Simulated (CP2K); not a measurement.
# Formamidine: bond lengths and angles

Formamidine (CH₄N₂), its geometry optimised with PBE in CP2K. Hydrogen atoms carry no label.

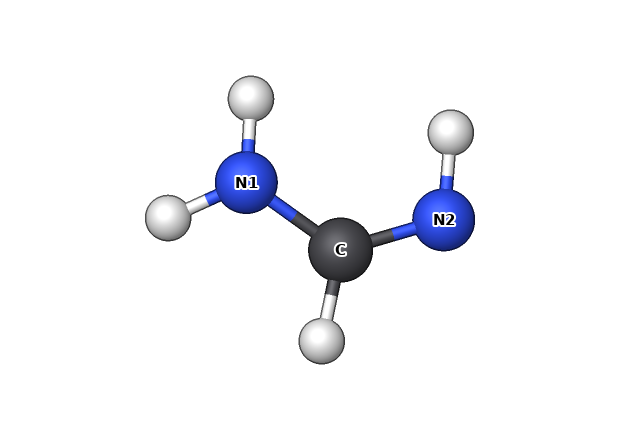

Among the bonds without hydrogen the shortest is a C–N bond with 1.284 Å, the longest an N–C bond with 1.380 Å.

| bond | length (Å) |
| --- | --- |
| N1–C | 1.380 |
| C–N2 | 1.284 |

| angle | degrees |
| --- | --- |
| N1–C–N2 | 128.8 |

The run (CP2K, relaxation, PBE, CH4N2, 7 atoms, basis TZV2P-MOLOPT) took 44 s on 2 threads of Arm Neoverse V2, shared host.
